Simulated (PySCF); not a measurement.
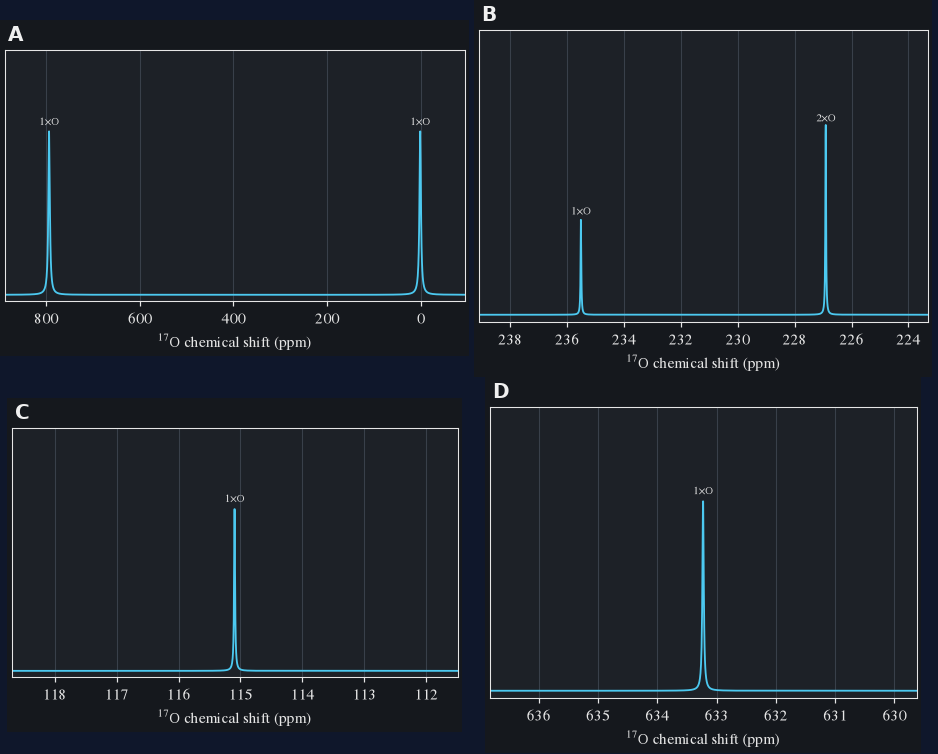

GIAO shifts, PBE0/pcSseg-1 (IEF-PCM acetone), PySCF, at a PBE0-D3(BJ)/def2-SVP geometry (no frequency check), against H₂O for ¹⁷O computed at the same level (¹⁷O: a single water molecule, while the usual scale starts at liquid water and gives values some tens of ppm lower). fully decoupled, line heights follow the number of nuclei, widths are arbitrary (no quadrupolar broadening); values of one conformer, averaged over methyl-type rotors and exact or near symmetry; other conformers aren't averaged in.

> Which panel belongs to which molecule?
1. C₂H₃F₃O₂Si, SMILES O=C([SiH2]O)C(F)(F)F
2. C₁₁H₁₀O (2-methoxynaphthalene), SMILES COc1ccc2ccccc2c1
3. C₆H₅BF₂O₃S, SMILES O=S(=O)(O)c1ccc(B(F)F)cc1
4. C₉H₁₄O, SMILES C=C1C[C@@H](C)[C@@H](C(C)=O)C1

A: 1 (793.8 (1 O), 1.3 (1 O) ppm)
B: 3 (235.5 (1 O), 226.9 (2 O) ppm)
C: 2 (115.1 (1 O) ppm)
D: 4 (633.2 (1 O) ppm)

Run times: 4 timed runs behind this (PBE0/pcSseg-1 NMR shielding; inputs of 11 to 24 atoms) took 23 s to 2.5 min of wall time each, on one thread (processor not recorded).
